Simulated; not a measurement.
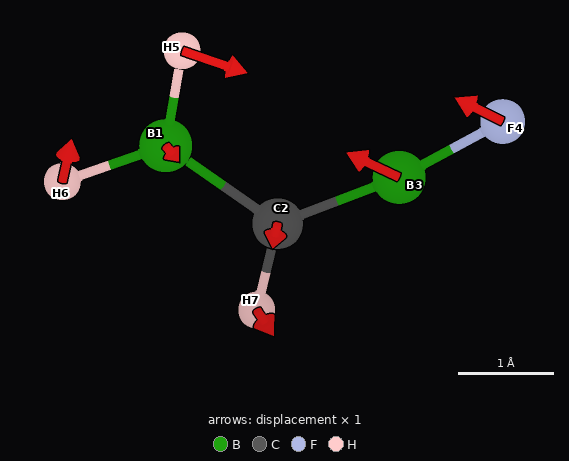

This is a relaxation of CH$_{3}$B$_{2}$F. The starting structure is drawn; red arrows show the displacements, at their true length. The two geometries are superimposed by the best rigid fit.

The picture is a ball-and-stick view, seen at a tilt.

These are results of RKS PBE0-D4/def2-TZVP, not measurements. (force threshold 0.005 eV/Å; at most 200 steps)

Q: What did the optimiser do to the structure, and how much energy did it gain?

A: The atom that moves furthest after the best rigid fit is H5 (0.77 Å). Largest moves by element: H 0.77 Å, B 0.67 Å, F 0.62 Å, C 0.33 Å. Some distances before and after: B3–H5 2.772 → 1.372 Å, B1–B3 2.492 → 1.725 Å, B1–H5 1.172 → 1.312 Å, B1–C2 1.523 → 1.444 Å. New bonds form: B3–H5 (2.77 → 1.37 Å). Bond angles that change, for instance: B1–C2–B3 117.2° → 73.9°, C2–B1–H6 119.2° → 148.4°, B1–C2–H7 117.6° → 139.7°. Over 12 accepted moves (14 points after the start) the energy falls by 66.9 kJ/mol. The largest force component goes from 1.1 to 0.003 eV/Å. The line search rejected the trial steps at points 8, 12 of the run.

Cost: the PBE0-D4/def2-TZVP relaxation behind this (7 atoms in its input) needed 24 s on 2 threads of Intel Xeon 6975P-C. The command was `dft run in.yaml --threads 2 --pin off --events-out ev --progress --plain --max-ram 4352MiB`. The host was shared, so the time is rough. The program was a development build.
